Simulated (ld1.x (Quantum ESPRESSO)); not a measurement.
# A PAW potential for Au, from input to tests

Task: generate the file, and judge it by its errors in other configurations, its logarithmic derivatives, its ghosts and its cutoff.

The numbers are computed with ld1.x (Quantum ESPRESSO) 7.5 (PBE, scalar-relativistic, spin-unpolarised reference atom).

## (1) The design

The settings as typed:

* element: gold (Au, Z = 79)
* type: PAW
* frozen core: [Xe] 4f14
* valence charge: 11
* reference configuration: 5d10 6s0.75 6p0.25
* partial waves: 6s (bound): rcut 1.85, rcutus 2.30 bohr; 6s channel at 0.55 Ry: rcut 1.85, rcutus 2.30 bohr; 6p (bound): rcut 2.95, rcutus 3.30 bohr; 6p channel at 3.15 Ry: rcut 2.95, rcutus 3.30 bohr; 5d (bound): rcut 1.30, rcutus 1.45 bohr; 5d channel at 1.4 Ry: rcut 1.30, rcutus 1.45 bohr
* local potential: all-electron potential smoothed inside 1.40 bohr (lloc = -1)
* core correction: Bessel-smoothed model core inside 1.35 bohr
* augmentation charge: PSQ, radius 1.20 bohr

An earlier all-electron run gives the scale for the radii.

All-electron outer shells of the reference configuration (PBE, scalar-relativistic, ld1.x):

```tsv
shell	level (eV)	outermost node (bohr)	outermost maximum (bohr)
4f	-81.73	–	0.37
5p	-60.40	0.52	0.96
5d	-7.48	0.56	1.21
6s	-6.22	1.11	2.29
6p	-1.12	1.32	3.60
```

## (2) Generating the potential

Contents of Au.in:

```
 &input
   title='Au', zed=79., rel=1, dft='PBE', iswitch=3,
   config='[Xe] 4f14 5d10 6s0.75 6p0.25',
   nld=3, rlderiv=3.60, eminld=-3.0, emaxld=5.0, deld=0.02
 /
 &inputp
   pseudotype=3, lpaw=.true., tm=.true., lloc=-1, rcloc=1.40,
   nlcc=.true., new_core_ps=.true., rcore=1.35,
   which_augfun='PSQ', rmatch_augfun=1.20,
   file_pseudopw='Au.UPF', file_wfcaegen='ae.wfc', file_wfcncgen='nc.wfc', file_beta='beta', file_chi='chi', file_wfcusgen='us.wfc'
 /
6
6S  1  0   0.75   0.00  1.85  2.30  0.0
6S  1  0   0.00   0.55  1.85  2.30  0.0
6P  2  1   0.25   0.00  2.95  3.30  0.0
6P  2  1   0.00   3.15  2.95  3.30  0.0
5D  3  2  10.00   0.00  1.30  1.45  0.0
5D  3  2   0.00   1.40  1.30  1.45  0.0
 &test
   configts(1)='5d10 6s0.75 6p0.25'
 /
```

On the command line:

```console
$ ld1.x < Au.in > Au.out
```

The output, Au.out (without the banner and most projector matrices):

```text
     Program LD1 v.7.5
     --------------------------- All-electron run ----------------------------

     Au
     scalar relativistic calculation

     atomic number is 79.00
     dft =PBE   lsd =0 sic =0 latt =0  beta=0.20 tr2=1.0E-14
     Exchange-correlation= PBE
                           (   1   4   3   4   0   0   0)
     mesh =1279 r(mesh) = 100.03820 a.u. xmin = -7.00 dx = 0.01250
     1 Ry =  13.60569312 eV, c = 137.03599908

     n l     nl                  e(Ry)          e(Ha)          e(eV)
     1 0     1S 1( 2.00)     -5937.8959     -2968.9479    -80789.1890
     2 0     2S 1( 2.00)     -1047.6887      -523.8444    -14254.5312
     2 1     2P 1( 6.00)      -905.5796      -452.7898    -12321.0384
     3 0     3S 1( 2.00)      -247.3141      -123.6571     -3364.8803
     3 1     3P 1( 6.00)      -206.1039      -103.0520     -2804.1867
     4 0     4S 1( 2.00)       -53.7144       -26.8572      -730.8217
     4 1     4P 1( 6.00)       -40.2046       -20.1023      -547.0118
     3 2     3D 1(10.00)      -162.1309       -81.0655     -2205.9034
     5 0     5S 1( 2.00)        -8.0100        -4.0050      -108.9817
     5 1     5P 1( 6.00)        -4.4396        -2.2198       -60.4033
     4 2     4D 1(10.00)       -23.9975       -11.9987      -326.5020
     4 3     4F 1(14.00)        -6.0068        -3.0034       -81.7267
     5 2     5D 1(10.00)        -0.5496        -0.2748        -7.4773
     6 0     6S 1( 0.75)        -0.4572        -0.2286        -6.2199
     6 1     6P 1( 0.25)        -0.0821        -0.0410        -1.1169

     final scf error:  5.3E-15 reached in  34 iterations

     Etot =  -38023.658282 Ry,  -19011.829141 Ha, -517338.226001 eV

     Ekin =   42555.781229 Ry,   21277.890615 Ha,  579000.900014 eV
     Encl =  -94623.832371 Ry,  -47311.916186 Ha,-1287422.825367 eV
     Eh   =   14768.922600 Ry,    7384.461300 Ha,  200941.428653 eV
     Exc  =    -724.529740 Ry,    -362.264870 Ha,   -9857.729301 eV

     normalization and overlap integrals

     s(1S/1S) =  1.000000  <r> =   0.0169  <r2> =    0.0004  r(max) =   0.0104
     s(2S/2S) =  1.000000  <r> =   0.0711  <r2> =    0.0060  r(max) =   0.0604
     s(2P/2P) =  1.000000  <r> =   0.0642  <r2> =    0.0050  r(max) =   0.0501
     s(3S/3S) =  1.000000  <r> =   0.1838  <r2> =    0.0386  r(max) =   0.1704
     s(3P/3P) =  1.000000  <r> =   0.1851  <r2> =    0.0397  r(max) =   0.1683
     s(4S/4S) =  1.000000  <r> =   0.4070  <r2> =    0.1869  r(max) =   0.3841
     s(4P/4P) =  1.000000  <r> =   0.4335  <r2> =    0.2136  r(max) =   0.4038
     s(3D/3D) =  1.000000  <r> =   0.1677  <r2> =    0.0329  r(max) =   0.1378
     s(5S/5S) =  1.000000  <r> =   0.9271  <r2> =    0.9646  r(max) =   0.8441
     s(5P/5P) =  1.000000  <r> =   1.0732  <r2> =    1.3040  r(max) =   0.9565
     s(4D/4D) =  1.000000  <r> =   0.4584  <r2> =    0.2428  r(max) =   0.4088
     s(4F/4F) =  1.000000  <r> =   0.4987  <r2> =    0.3015  r(max) =   0.3746
     s(5D/5D) =  1.000000  <r> =   1.6122  <r2> =    3.1484  r(max) =   1.2129
     s(6S/6S) =  1.000000  <r> =   2.8415  <r2> =    9.3301  r(max) =   2.2946
     s(6P/6P) =  1.000000  <r> =   5.0780  <r2> =   31.5222  r(max) =   3.5986

     ------------------------ End of All-electron run ------------------------

     --------------------- Generating PAW atomic setup --------------------

      Generating local potential from pseudized AE potential:
      Matching radius rcloc =   1.4000

      Local pseudo, rcloc= 1.392 Estimated cut-off energy=    13.17 Ry

      Computing core charge for nlcc:

       r > 1.36 : true rho core
      Core charge pseudized with two Bessel functions
      Integrated core pseudo-charge :  15.08
      Wfc-us  6S rcutus= 2.295  Estimated cut-off energy=     8.42 Ry
      Wfc-us  6S rcutus= 2.295  Estimated cut-off energy=    10.02 Ry
      Wfc-us  6P rcutus= 3.339  Estimated cut-off energy=     6.65 Ry
      Wfc-us  6P rcutus= 3.339  Estimated cut-off energy=     6.21 Ry
      Wfc-us  5D rcutus= 1.463  Estimated cut-off energy=    53.01 Ry
      Wfc-us  5D rcutus= 1.463  Estimated cut-off energy=    58.94 Ry

     Required augmentation: PSQ   radius:    1.200000

     Q pseudized with Bessel functions
     Expected ecutrho=     274.3223 due to l1=  2   l2=  2

     Estimated PAW energy = -774.811221 Ryd

     The PAW screened D coefficients
     1.45616     1.46363     0.00000     0.00000     0.00000     0.00000
     1.46363     1.47521     0.00000     0.00000     0.00000     0.00000
     0.00000     0.00000     0.24465     0.58196     0.00000     0.00000
     0.00000     0.00000     0.58196     1.53056     0.00000     0.00000
     0.00000     0.00000     0.00000     0.00000     0.65245     0.51660
     0.00000     0.00000     0.00000     0.00000     0.51660     0.42095

     The PAW descreened D coefficients (US)
     1.24126     1.18547     0.00000     0.00000     0.00000     0.00000
     1.18547     1.13714     0.00000     0.00000     0.00000     0.00000
     0.00000     0.00000     0.24814    -0.23942     0.00000     0.00000
     0.00000     0.00000    -0.23942     0.42445     0.00000     0.00000
     0.00000     0.00000     0.00000     0.00000     0.40958     0.32946
     0.00000     0.00000     0.00000     0.00000     0.32946     0.27598

     ------------------- End of pseudopotential generation -------------------

     [... the all-electron block is printed once more ...]


     Computing logarithmic derivative in   3.62126
     Computing logarithmic derivative in   3.62126
     Computing the partial wave expansion
     R is outside the sphere for l=    0 j= 0.00
     R is outside the sphere for l=    0 j= 0.00
     R is outside the sphere for l=    1 j= 0.00
     R is outside the sphere for l=    1 j= 0.00
     R is outside the sphere for l=    2 j= 0.00
     R is outside the sphere for l=    2 j= 0.00

     ---------------------- Testing the pseudopotential ----------------------

     Au
     scalar relativistic calculation

     atomic number is 79.00   valence charge is 11.00
     dft = SLA  PW   PBX  PBC   lsd =0 sic =0 latt =0  beta=0.20 tr2=1.0E-14
     mesh =1279 r(mesh) = 100.03820 xmin = -7.00 dx = 0.01250

     n l     nl             e AE (Ry)        e PS (Ry)    De AE-PS (Ry)
     3 2     5D   1(10.00)       -0.54957       -0.54958        0.00001
     1 0     6S   1( 0.75)       -0.45715       -0.45716        0.00000
     2 1     6P   1( 0.25)       -0.08209       -0.08209       -0.00000

     eps = 1.4E-16  iter =  4

     Etot =  -38023.658282 Ry,  -19011.829141 Ha, -517338.226001 eV
     Etotps =  -774.811269 Ry,    -387.405635 Ha,  -10541.844356 eV

     Ekin =     161.640862 Ry,      80.820431 Ha,    2199.235965 eV
     Encl =    -275.799512 Ry,    -137.899756 Ha,   -3752.443523 eV
     Ehrt =      63.877106 Ry,      31.938553 Ha,     869.092298 eV
     Ecxc =    -724.529725 Ry,    -362.264862 Ha,   -9857.729096 eV
     (Ecc =     -29.692748 Ry,     -14.846374 Ha,    -403.990419 eV)

     ---------------------- End of pseudopotential test ----------------------
```

It took 2 s on 1 thread of Neoverse-V2, shared host. This counts the later configuration tests of the new file too.

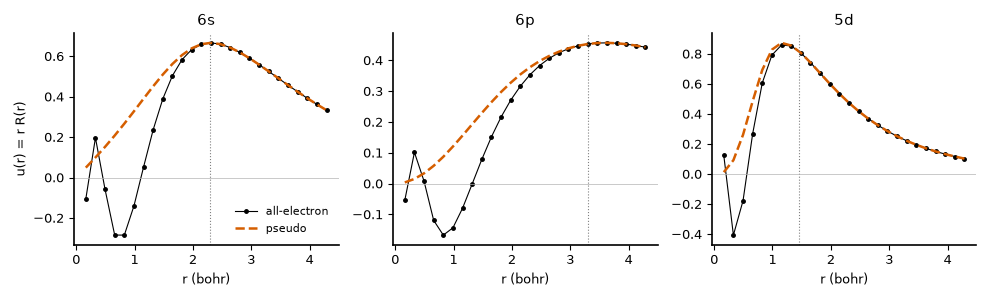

Bound waves of the atom and their pseudo partners (6s, 6p, 5d), with the matching radii dotted. The curves join 26 sampled radii, too few to resolve the innermost nodes.

(Continued in part 2 of 2.)
